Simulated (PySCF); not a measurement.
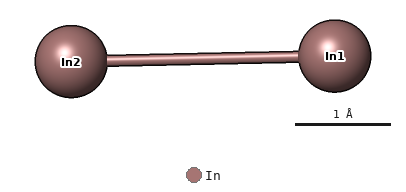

The structure (ball-and-stick view, seen at a tilt; atoms are numbered from 1 in the order of the input). Sticks mark near contacts.

# Single-point calculation, with input and output: In2

System: In2, multiplicity 3.
Method: ROKS-pbesol/sbkjc (PySCF 2.14.0).

The run did not end well.

**Output**
```
SCF not converged.
SCF energy = -377.85188220658
Dipole moment(X, Y, Z, Debye):  0.00000,  0.00000, -0.00000
orbital energies (hartree): [-0.6645 -0.3428 -0.2535 -0.1072 -0.1072 -0.1155 -0.038  -0.038 ]
```

The run was set up as follows.

**Input**
```python
from pyscf import gto, dft

mol = gto.M(
    atom='In 0 0 0; In 0 0 2.78',
    basis='sbkjc',
    ecp={'In': 'sbkjc'},
    charge=0,
    spin=2,
    symmetry=True,
    verbose=3,
)
mf = dft.ROKS(mol, xc='pbesol')
mf.conv_tol = 1e-16
mf.kernel()
mf.dip_moment()
print('orbital energies (hartree):', mf.mo_energy[..., max(0, mol.nelec[1]-3):mol.nelec[0]+3].round(4))
```

Command:
```bash
OMP_NUM_THREADS=1 python input.py
```

**Outcome**

```tsv
quantity	value
outcome	not converged
SCF energy	−377.851882 hartree
dipole moment	0.00 D
hardware	1 CPU thread, shared host
wall time	24 s
```

**Diagnosis**

Some settings of this run were drawn to be unusual or wrong. The run did not converge. Its last values aren't those of a finished run.

Hardware used: one thread of Arm Neoverse N1. The machine was shared with other jobs.
